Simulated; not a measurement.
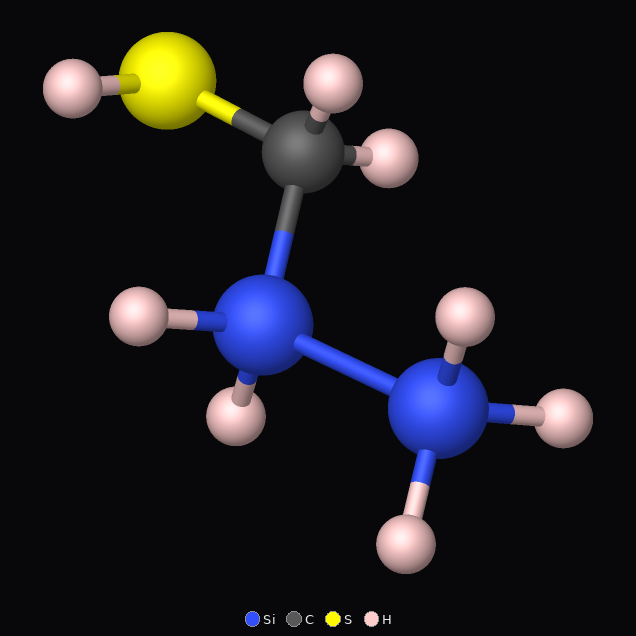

Simulated data, not a measurement (program: the program).

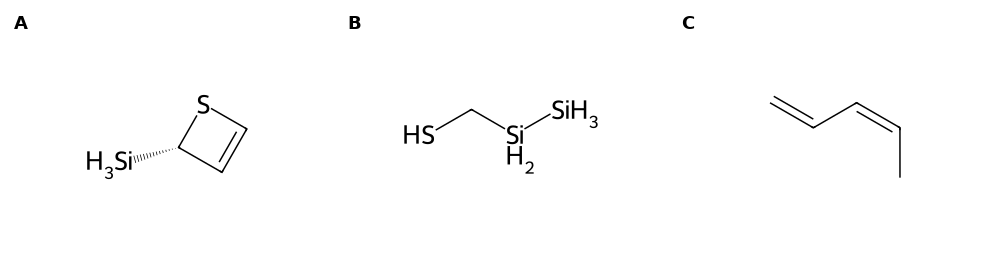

Question: The first picture shows one of the molecules drawn in the second. Which?

Answer: B, `[SiH3][SiH2]CS`.

Run times: 3 timed runs behind this (inputs of 11 to 13 atoms) took 1.1 to 31 s of wall time each, on 4 threads of various Arm Neoverse and Intel Xeon processors. The hosts were shared with other jobs. The program was a development build.
